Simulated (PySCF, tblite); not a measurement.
# C5H15GaOSi: geometry, infrared bands and NMR shifts

Wanted: the infrared bands and NMR shifts of C5H15GaOSi (`CC[C@H]([SiH2]C)[GaH][O]C`), by calculation.

Programs: tblite 0.8.0 and PySCF 2.14.0, with density-fitted response routines of our own. Each step states its level of theory. These are calculated values for one molecule in the gas phase, unless marked as measured. Atoms count from 0, in the outputs and in this text.

### 1 The starting structure

23 atoms, charge 0, multiplicity 1; geometry from: force field or distance geometry start.

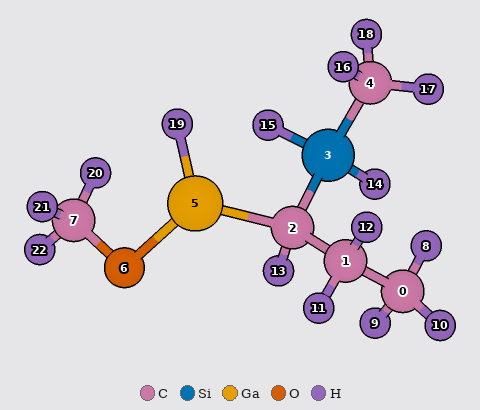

The starting geometry (carbon pink, silicon blue, gallium amber, oxygen orange, hydrogen purple), atoms numbered.

### 2 Relaxing the molecule with GFN2-xTB

The job: settings as JSON, then the geometry in Å.

```
{"job": {"kind": "relax", "xc": "GFN2-xTB", "basis": "xTB"}, "charge": 0, "multiplicity": 1}
C     -2.172000    -1.770800     0.620600
C     -1.382400    -1.369300    -0.628400
C     -0.231500    -0.524400    -0.106800
Si    -0.750500     1.018600     0.771400
C     -1.845200     2.155100    -0.153400
Ga     1.402800    -0.132300    -1.136600
O      3.036300    -1.082800    -0.296600
C      4.001200    -0.086900    -0.314100
H     -2.549400    -0.827400     1.060900
H     -1.432700    -2.181700     1.357600
H     -2.936700    -2.535000     0.430200
H     -0.921000    -2.320600    -0.980000
H     -2.004200    -0.913800    -1.376700
H      0.260400    -1.170600     0.667000
H     -1.317500     0.680000     2.094700
H      0.491000     1.766400     1.083900
H     -1.593900     2.270500    -1.235000
H     -2.941700     1.972800    -0.011800
H     -1.687800     3.193000     0.273000
H      1.739000     1.462000    -1.024300
H      3.647200     0.888400     0.090900
H      4.339200    -0.008600    -1.382200
H      4.844700    -0.455400     0.345900
```

Command:

```console
> OMP_NUM_THREADS=1 python probes_run.py task.json out
```

This one command runs all jobs of the session in turn.

Log:

```text
step      E/eV     max force
  0    -687.93008    2.905
  1    -688.31125    1.732
  2    -688.51424    1.086
  3    -688.63995    0.929
  4    -688.71522    0.888
  5    -688.77556    0.904
  6    -688.83691    0.643
  7    -688.89674    0.659
  8    -688.95538    0.582
  9    -689.00336    0.506
 10    -689.04063    0.452
 11    -689.07774    0.412
 12    -689.11560    0.471
 13    -689.14530    0.412
 14    -689.16694    0.333
 15    -689.18760    0.378
 16    -689.20988    0.401
 17    -689.23268    0.389
 18    -689.25550    0.359
 19    -689.27603    0.346
 20    -689.29500    0.389
 21    -689.31600    0.389
 22    -689.33742    0.396
 23    -689.35646    0.412
 24    -689.37525    0.342
 25    -689.39377    0.375
 26    -689.41162    0.423
 27    -689.43412    0.487
 28    -689.45991    0.463
 29    -689.48098    0.398
 30    -689.49121    0.682
 31    -689.51356    0.291
 32    -689.52658    0.224
 33    -689.54073    0.260
 34    -689.55287    0.218
 35    -689.56353    0.219
 36    -689.57286    0.175
 37    -689.57963    0.162
 38    -689.58542    0.176
 39    -689.59136    0.165
 40    -689.59694    0.134
 41    -689.60138    0.131
 42    -689.60502    0.127
 43    -689.60907    0.133
 44    -689.61461    0.204
 45    -689.62001    0.233
 46    -689.62567    0.174
 47    -689.62930    0.103
 48    -689.63276    0.127
 49    -689.63574    0.161
 50    -689.63960    0.127
 51    -689.64228    0.098
 52    -689.64446    0.105
 53    -689.64639    0.116
 54    -689.64844    0.106
 55    -689.65023    0.089
 56    -689.65171    0.089
 57    -689.65332    0.131
 58    -689.65558    0.177
 59    -689.65835    0.162
 60    -689.66087    0.114
 61    -689.66320    0.127
 62    -689.66547    0.143
 63    -689.66803    0.169
 64    -689.67026    0.120
 65    -689.67199    0.094
 66    -689.67331    0.106
 67    -689.67450    0.096
 68    -689.67567    0.078
 69    -689.67666    0.071
 70    -689.67753    0.066
 71    -689.67836    0.082
 72    -689.67910    0.078
 73    -689.67961    0.046
 74    -689.68002    0.043
 75    -689.68051    0.060
 76    -689.68125    0.094
 77    -689.68206    0.091
 78    -689.68285    0.057
 79    -689.68357    0.063
 80    -689.68429    0.062
 81    -689.68499    0.060
 82    -689.68555    0.045
 83    -689.68599    0.044
 84    -689.68646    0.050
 85    -689.68715    0.067
 86    -689.68805    0.077
 87    -689.68891    0.067
 88    -689.68951    0.043
 89    -689.68993    0.040
 90    -689.69029    0.051
 91    -689.69069    0.052
 92    -689.69112    0.048
 93    -689.69153    0.046
 94    -689.69196    0.047
 95    -689.69244    0.050
 96    -689.69296    0.044
 97    -689.69342    0.040
 98    -689.69385    0.053
 99    -689.69432    0.058
100    -689.69487    0.051
101    -689.69552    0.060
102    -689.69631    0.072
103    -689.69730    0.073
104    -689.69844    0.069
105    -689.69937    0.068
106    -689.69992    0.037
107    -689.70026    0.041
108    -689.70059    0.052
109    -689.70104    0.057
110    -689.70174    0.061
111    -689.70273    0.090
112    -689.70381    0.072
113    -689.70530    0.088
114    -689.70700    0.081
115    -689.70908    0.086
116    -689.71070    0.093
117    -689.71205    0.077
118    -689.71297    0.060
119    -689.71385    0.053
120    -689.71477    0.063
121    -689.71573    0.057
122    -689.71661    0.058
123    -689.71741    0.044
124    -689.71809    0.051
125    -689.71865    0.067
126    -689.71925    0.077
127    -689.72006    0.044
128    -689.72095    0.048
129    -689.72169    0.067
130    -689.72265    0.070
131    -689.72372    0.065
132    -689.72514    0.071
133    -689.72666    0.064
134    -689.72829    0.094
135    -689.73015    0.109
136    -689.73251    0.114
137    -689.73515    0.110
138    -689.73773    0.105
139    -689.73998    0.107
140    -689.74266    0.137
141    -689.74647    0.182
142    -689.75104    0.195
143    -689.75417    0.142
144    -689.75709    0.139
145    -689.75878    0.146
146    -689.76173    0.158
147    -689.76481    0.149
148    -689.76780    0.148
149    -689.76996    0.113
150    -689.77177    0.125
151    -689.77328    0.142
152    -689.77483    0.088
153    -689.77596    0.083
154    -689.77640    0.044
155    -689.77690    0.044
156    -689.77756    0.051
157    -689.77808    0.052
158    -689.77873    0.067
159    -689.77927    0.063
160    -689.77992    0.061
161    -689.78062    0.044
162    -689.78095    0.061
163    -689.78132    0.041
164    -689.78150    0.035
165    -689.78183    0.029
166    -689.78203    0.037
167    -689.78233    0.034
168    -689.78256    0.029
169    -689.78285    0.034
170    -689.78320    0.038
171    -689.78365    0.064
172    -689.78424    0.082
173    -689.78499    0.076
174    -689.78589    0.058
175    -689.78680    0.051
176    -689.78758    0.060
177    -689.78816    0.091
178    -689.78885    0.065
179    -689.78963    0.053
180    -689.79078    0.053
181    -689.79144    0.053
182    -689.79234    0.053
183    -689.79305    0.081
184    -689.79376    0.051
185    -689.79444    0.041
186    -689.79481    0.033
187    -689.79501    0.041
188    -689.79526    0.040
189    -689.79546    0.041
190    -689.79562    0.025
191    -689.79576    0.027
192    -689.79592    0.025
193    -689.79610    0.028
194    -689.79625    0.029
195    -689.79636    0.026
196    -689.79644    0.026
197    -689.79653    0.022
198    -689.79665    0.027
199    -689.79678    0.027
200    -689.79690    0.023
201    -689.79698    0.036
202    -689.79707    0.031
203    -689.79718    0.027
204    -689.79731    0.026
205    -689.79743    0.026
206    -689.79754    0.023
207    -689.79763    0.023
208    -689.79772    0.023
209    -689.79780    0.025
210    -689.79790    0.029
211    -689.79803    0.029
212    -689.79818    0.026
213    -689.79833    0.029
214    -689.79847    0.028
215    -689.79861    0.023
216    -689.79875    0.022
217    -689.79887    0.020
218    -689.79897    0.018
219    -689.79906    0.018
220    -689.79918    0.022
221    -689.79933    0.026
222    -689.79951    0.034
223    -689.79966    0.031
224    -689.79978    0.020
225    -689.79987    0.018
226    -689.79993    0.013
227    -689.79998    0.016
228    -689.80002    0.014
229    -689.80006    0.017
230    -689.80012    0.016
231    -689.80019    0.023
232    -689.80029    0.030
233    -689.80042    0.031
234    -689.80058    0.029
235    -689.80076    0.030
236    -689.80094    0.025
237    -689.80108    0.029
238    -689.80119    0.025
239    -689.80126    0.018
240    -689.80133    0.022
241    -689.80140    0.024
242    -689.80147    0.025
243    -689.80154    0.017
244    -689.80160    0.020
245    -689.80167    0.020
246    -689.80175    0.018
247    -689.80183    0.020
248    -689.80188    0.017
249    -689.80193    0.012
250    -689.80197    0.009
```

The steps of the relaxation: (not every step is listed)

| step | energy from step 0 (eV) | largest force (eV/Å) |
| --- | --- | --- |
| 0 | 0.0000 | 2.9050 |
| 1 | -0.3812 | 1.7324 |
| 2 | -0.5842 | 1.0857 |
| 3 | -0.7099 | 0.9291 |
| 4 | -0.7851 | 0.8878 |
| 5 | -0.8455 | 0.9045 |
| 6 | -0.9068 | 0.6426 |
| 7 | -0.9667 | 0.6591 |
| 8 | -1.0253 | 0.5820 |
| 31 | -1.5835 | 0.2914 |
| 54 | -1.7184 | 0.1058 |
| 77 | -1.7520 | 0.0908 |
| 100 | -1.7648 | 0.0507 |
| 123 | -1.7873 | 0.0440 |
| 146 | -1.8316 | 0.1583 |
| 169 | -1.8528 | 0.0342 |
| 192 | -1.8658 | 0.0247 |
| 215 | -1.8685 | 0.0226 |
| 238 | -1.8711 | 0.0246 |
| 245 | -1.8716 | 0.0197 |
| 246 | -1.8717 | 0.0180 |
| 247 | -1.8718 | 0.0205 |
| 248 | -1.8718 | 0.0171 |
| 249 | -1.8718 | 0.0118 |
| 250 | -1.8719 | 0.0094 |

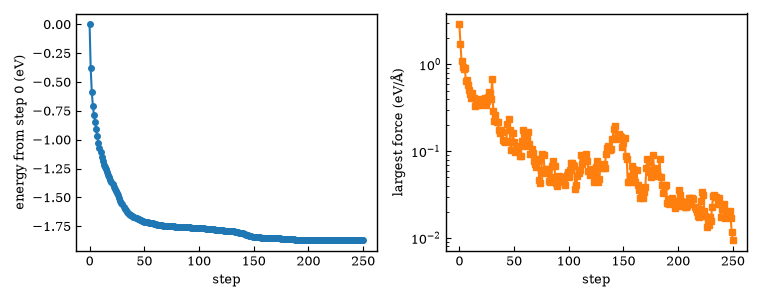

Energy and largest force along the relaxation.

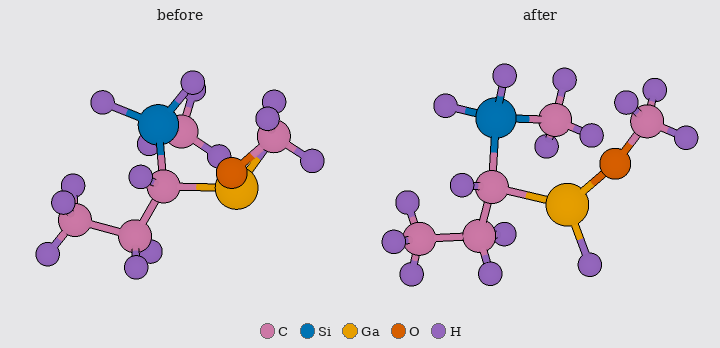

Before and after, at one scale.

Close pairs (by a distance rule), those that changed most:

| bond | before (Å) | after (Å) | change (Å) |
| --- | --- | --- | --- |
| Ga5–O6 | 2.068 | 1.715 | -0.353 |
| C2–Ga5 | 1.971 | 2.063 | +0.092 |
| Si3–C4 | 1.829 | 1.902 | +0.073 |
| Ga5–H19 | 1.633 | 1.575 | -0.058 |
| C2–Si3 | 1.850 | 1.901 | +0.051 |
| C4–H18 | 1.133 | 1.085 | -0.048 |
| C7–H22 | 1.133 | 1.093 | -0.040 |
| C0–H9 | 1.122 | 1.088 | -0.034 |

The next job starts from the end point, and lists it.

### 3 Infrared spectrum with GFN2-xTB

The job: settings as JSON, then the geometry in Å.

```
{"job": {"kind": "ir", "xc": "GFN2-xTB", "basis": "xTB"}, "charge": 0, "multiplicity": 1}
C     -2.683948    -1.870547     0.409659
C     -1.537943    -1.323830    -0.432829
C     -0.352120    -0.867291     0.414984
Si    -0.533034     0.793607     1.320878
C     -0.706254     2.156753     0.005092
Ga     1.195617    -0.699700    -0.938383
O      2.689475     0.136958    -0.844837
C      3.815170     0.915429    -0.513173
H     -3.051605    -1.106564     1.090395
H     -2.349365    -2.722222     0.998604
H     -3.505612    -2.193902    -0.226187
H     -1.209173    -2.107557    -1.134792
H     -1.897378    -0.487395    -1.041264
H     -0.104904    -1.650466     1.141192
H     -1.731788     0.806012     2.177912
H      0.660470     1.017195     2.154156
H      0.087781     2.057587    -0.739053
H     -1.657972     2.094036    -0.516292
H     -0.636705     3.149265     0.438446
H      1.152041    -1.437287    -2.329271
H      3.518497     1.943993    -0.291028
H      4.512243     0.922861    -1.355590
H      4.321756     0.500046     0.361745
```

Log:

```text
mode    cm-1     km/mol
  1      21.1      0.01
  2      33.2      0.10
  3      41.8      0.15
  4      53.3      0.21
  5      79.0      0.32
  6     104.9      8.53
  7     115.5      8.76
  8     130.9      0.62
  9     151.5      1.66
 10     170.2     16.58
 11     176.3      1.72
 12     219.1      0.84
 13     271.6      4.35
 14     289.4     25.39
 15     343.4     34.58
 16     443.5     68.30
 17     457.3     25.32
 18     524.1     48.15
 19     545.6     50.32
 20     584.2     11.81
 21     674.2    140.96
 22     679.5     26.98
 23     754.4    110.40
 24     771.0    195.20
 25     816.0    125.40
 26     829.8     95.80
 27     839.9    109.87
 28     948.4     10.97
 29     974.5      5.48
 30    1039.6     16.85
 31    1091.2      3.14
 32    1108.6    244.41
 33    1117.4     19.37
 34    1134.3      4.17
 35    1136.2      0.14
 36    1222.7      9.88
 37    1277.7      6.88
 38    1331.2      3.46
 39    1361.9     10.70
 40    1410.7      3.30
 41    1413.7      1.40
 42    1469.3      0.55
 43    1479.0      0.02
 44    1483.4      2.24
 45    1484.0      0.39
 46    1487.5      0.74
 47    1497.8      3.85
 48    1500.6      1.15
 49    1548.7    680.17
 50    2172.3    439.51
 51    2179.0    191.62
 52    2835.3     43.83
 53    2882.1     43.68
 54    2933.8     37.28
 55    2936.3     42.88
 56    2939.6     44.07
 57    2951.9     56.63
 58    2955.1     42.39
 59    3026.9      9.17
 60    3027.6     59.31
 61    3030.5     32.58
 62    3041.0     28.25
 63    3049.2     19.00
```

Which atoms move in the most intense modes:

| cm⁻¹ | km/mol | atoms |
| --- | --- | --- |
| 674 | 141.0 | H14 46 %, H15 26 % |
| 754 | 110.4 | C4 25 %, Si3 22 %, H15 12 %, H14 10 % |
| 771 | 195.2 | H14 34 %, H15 31 %, Si3 14 % |
| 816 | 125.4 | H17 38 %, H18 17 %, C4 15 % |
| 1109 | 244.4 | O6 55 %, C7 41 % |
| 1549 | 680.2 | H19 98 % |
| 2172 | 439.5 | H14 68 %, H15 28 % |
| 2179 | 191.6 | H15 69 %, H14 29 % |

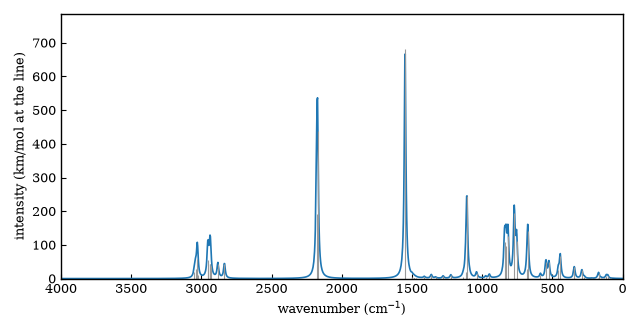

The infrared spectrum from these modes, unscaled. Lines are broadened to a width of 14 cm⁻¹ (Lorentzian).

### 4 Shielding tensors: PBE0/pcSseg-1

The job, as its differences from that of step 3:

```diff
@@ -1,2 +1,2 @@
-{"job": {"kind": "ir", "xc": "GFN2-xTB", "basis": "xTB"}, "charge": 0, "multiplicity": 1}
+{"job": {"kind": "nmr", "xc": "PBE0", "basis": "pcSseg-1"}, "charge": 0, "multiplicity": 1}
 C     -2.683948    -1.870547     0.409659
```

Level: GIAO PBE0/pcSseg-1 NMR shielding, non-relativistic, gas phase.

Log:

```text
coarse grid: 81992 points
cycle   1  E = -2487.9712114869  dE = -6.784e-02  |g| = 1.272e+00  |ddm| = 4.227e+00
cycle   2  E = -2487.4653326362  dE =  5.059e-01  |g| = 2.052e+00  |ddm| = 2.119e+00
cycle   3  E = -2488.1537561712  dE = -6.884e-01  |g| = 3.978e-01  |ddm| = 1.641e+00
cycle   4  E = -2488.1822618194  dE = -2.851e-02  |g| = 9.962e-02  |ddm| = 3.239e-01
cycle   5  E = -2488.1837177861  dE = -1.456e-03  |g| = 2.968e-02  |ddm| = 1.030e-01
cycle   6  E = -2488.1839238260  dE = -2.060e-04  |g| = 8.652e-03  |ddm| = 3.602e-02
cycle   7  E = -2488.1839426453  dE = -1.882e-05  |g| = 1.869e-03  |ddm| = 9.460e-03
cycle   8  E = -2488.1839433759  dE = -7.306e-07  |g| = 5.546e-04  |ddm| = 2.198e-03
final grid: 173048 points
cycle   9  E = -2488.1839975497  dE = -1.200e-07  |g| = 7.081e-04  |ddm| = 3.225e-03
cycle  10  E = -2488.1839974375  dE =  1.122e-07  |g| = 9.612e-04  |ddm| = 1.487e-03
cycle  11  E = -2488.1839976772  dE = -2.397e-07  |g| = 1.252e-04  |ddm| = 9.406e-04
cycle  12  E = -2488.1839976806  dE = -3.376e-09  |g| = 1.667e-05  |ddm| = 1.037e-04
cycle  13  E = -2488.1839976806  dE = -3.229e-11  |g| = 1.013e-05  |ddm| = 2.271e-05
converged SCF energy = -2488.1839976806

GIAO shielding tensors (ppm)
atom      isotropic    diamagn.    paramagn.     s11        s22        s33       span
  0 C      168.474     245.814     -77.340    151.002    167.510    186.911     35.909
  1 C      163.099     248.595     -85.496    155.601    161.055    172.642     17.042
  2 C      161.003     260.236     -99.233    145.823    159.538    177.647     31.824
  3 Si     397.614     882.470    -484.855    362.715    395.628    434.500     71.785
  4 C      191.058     256.810     -65.752    176.947    193.400    202.827     25.879
  5 Ga    1390.728    2643.085   -1252.357   1219.721   1279.213   1673.248    453.527
  6 O      241.941     404.427    -162.486    129.910    201.897    394.016    264.106
  7 C      125.890     239.339    -113.449     95.730     98.587    183.354     87.624
  8 H       30.272      30.019       0.253     25.004     30.460     35.352     10.348
  9 H       30.946      29.288       1.658     26.819     28.843     37.177     10.357
 10 H       30.419      27.445       2.974     25.501     27.375     38.379     12.878
 11 H       29.430      32.163      -2.732     22.890     30.298     35.103     12.213
 12 H       30.285      33.944      -3.659     25.583     30.693     34.580      8.997
 13 H       31.319      35.417      -4.098     27.320     29.830     36.808      9.487
 14 H       27.133      30.887      -3.754     23.047     25.821     32.530      9.484
 15 H       27.410      31.688      -4.278     24.356     25.285     32.590      8.234
 16 H       31.986      34.514      -2.528     26.516     31.429     38.014     11.498
 17 H       31.199      32.524      -1.325     26.409     29.705     37.483     11.074
 18 H       31.382      30.264       1.119     26.995     27.282     39.870     12.874
 19 H       26.049      30.096      -4.047     19.438     21.026     37.682     18.244
 20 H       27.230      29.512      -2.282     22.379     25.634     33.679     11.300
 21 H       27.053      26.286       0.766     22.653     24.588     33.916     11.263
 22 H       27.222      28.270      -1.048     22.923     24.630     34.114     11.192
```

It took 37 s on 1 thread of AMD EPYC 9R45, shared host; peak memory 1.1 GiB.

Shifts follow as δ = σ(reference) − σ, with reference shieldings (ppm) from runs at the same level and on the same kind of geometry: 1H TMS 31.72, 13C TMS 186.9, 29Si TMS 349.2, 17O H2O 336.1. The references are single molecules in the gas phase, so shifts against H2O, NH3, PH3, H3PO4 or CFCl3 are not on the usual liquid scales and can be off by tens of ppm. Atoms listed in one row are averaged.

| atoms | environment | σ (ppm) | δ (ppm) |
| --- | --- | --- | --- |
| C7 | methyl carbon bonded to O | 125.9 | 61.0 |
| C2 | sp3 CH bonded to Ga and Si | 161.0 | 25.9 |
| C1 | sp3 CH2 | 163.1 | 23.8 |
| C0 | methyl carbon | 168.5 | 18.5 |
| C4 | methyl carbon bonded to Si | 191.1 | -4.1 |
| H19 | hydrogen on a Ga bonded to C, O | 26.05 | 5.67 |
| H14 | hydrogen on a silicon bonded to 2 C | 27.13 | 4.58 |
| H20, H21, H22 | hydrogen on a methyl carbon bonded to O | 27.17 | 4.55 |
| H15 | hydrogen on a silicon bonded to 2 C | 27.41 | 4.31 |
| H11 | hydrogen on an sp3 CH2 | 29.43 | 2.29 |
| H12 | hydrogen on an sp3 CH2 | 30.29 | 1.43 |
| H8, H9, H10 | hydrogen on a methyl carbon | 30.55 | 1.17 |
| H13 | hydrogen on an sp3 CH bonded to Ga and Si | 31.32 | 0.40 |
| H16, H17, H18 | hydrogen on a methyl carbon bonded to Si | 31.52 | 0.19 |
| Si3 | silicon bonded to 2 C, 2 H | 397.6 | -48.5 |
| Ga5 | Ga bonded to C, O, H | 1391 | – |
| O6 | oxygen bonded to C, Ga | 241.9 | 94.1 |

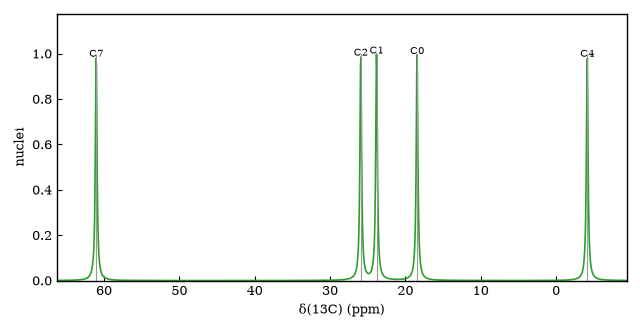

13C lines at the computed shifts, without couplings. Lines are broadened to a width of 0.26 ppm (Lorentzian).

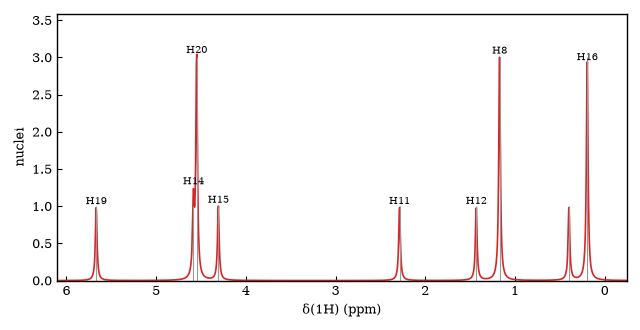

1H lines at the computed shifts, without couplings. Lines are broadened to a width of 0.02 ppm (Lorentzian).

The run also stored atomic charges by several schemes (e):

| atoms | Mulliken | IAO | Hirshfeld | ESP fit |
| --- | --- | --- | --- | --- |
| C0 | -0.23 | -0.41 | -0.12 | -0.38 |
| C1 | -0.26 | -0.23 | -0.07 | 0.38 |
| C2 | -0.87 | -0.64 | -0.21 | -0.47 |
| Si3 | 0.66 | 0.75 | 0.32 | 0.58 |
| C4 | -0.65 | -0.71 | -0.21 | -0.59 |
| Ga5 | 0.89 | 0.75 | 0.49 | 0.69 |
| O6 | -0.79 | -0.59 | -0.30 | -0.40 |
| C7 | 0.04 | -0.18 | -0.04 | -0.21 |

IAO charges:

C0 -0.41; C1 -0.23; C2 -0.64; Si3 0.75; C4 -0.71; Ga5 0.75; O6 -0.59; C7 -0.18; H8 0.14; H9 0.14; H10 0.14; H11 0.13; H12 0.12; H13 0.15; H14 -0.13; H15 -0.13; H16 0.15; H17 0.15; H18 0.16; H19 -0.15; H20 0.13; H21 0.14; H22 0.14

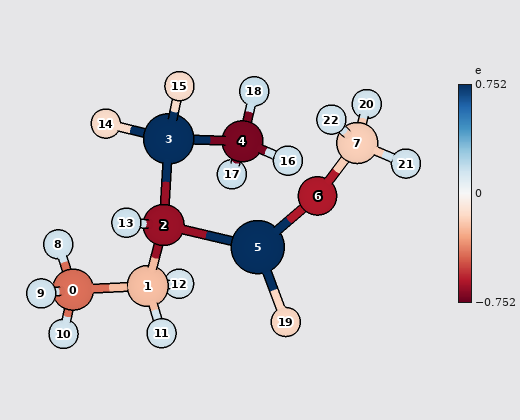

IAO charges, as colours on the atoms.

Mayer bond orders: C0–C1 1.06, C1–C2 0.98, C2–Si3 0.89, Si3–C4 0.93, C2–Ga5 0.79, Ga5–O6 0.84, O6–C7 0.89.

### 5 Outcome

| quantity | value |
| --- | --- |
| strongest single infrared mode (GFN2-xTB) | 1549 cm⁻¹, 680 km/mol |
| zero-point energy (GFN2-xTB) | 112.4 kcal/mol |
| 13C shifts against TMS (PBE0/pcSseg-1) | 61.0, 25.9, 23.8, 18.5, -4.1 ppm |
| 1H shifts against TMS (PBE0/pcSseg-1, means over atoms taken as alike) | 5.67, 4.58, 4.55, 4.31, 2.29, 1.43, 1.17, 0.40, 0.19 ppm |
| 29Si shifts against TMS (PBE0/pcSseg-1) | -48.5 ppm |
| 17O shifts against H2O (PBE0/pcSseg-1) | 94.1 ppm |
| shieldings of Ga (PBE0/pcSseg-1) | Ga5 1390.7 ppm |

In words: Over 250 steps the energy fell by 1.872 eV; of the close pairs, Ga5–O6 changed most, 2.068 to 1.715 Å. No mode is imaginary among the 63: a minimum at this level. The strongest single mode, at 1549 cm⁻¹, moves mainly H19. Unscaled tight-binding wavenumbers are off by several per cent, some by more. Its intensities can rank the bands wrongly. The most deshielded carbon is C7 (methyl carbon bonded to O), at 61.0 ppm: pulled downfield by the heteroatom. At PBE0/pcSseg-1: The widest tensor belongs to Ga5: span 454 ppm, with a paramagnetic part of -1252 ppm. Spin-orbit coupling is left out, which matters for shieldings and couplings at and beside the heavy atoms.
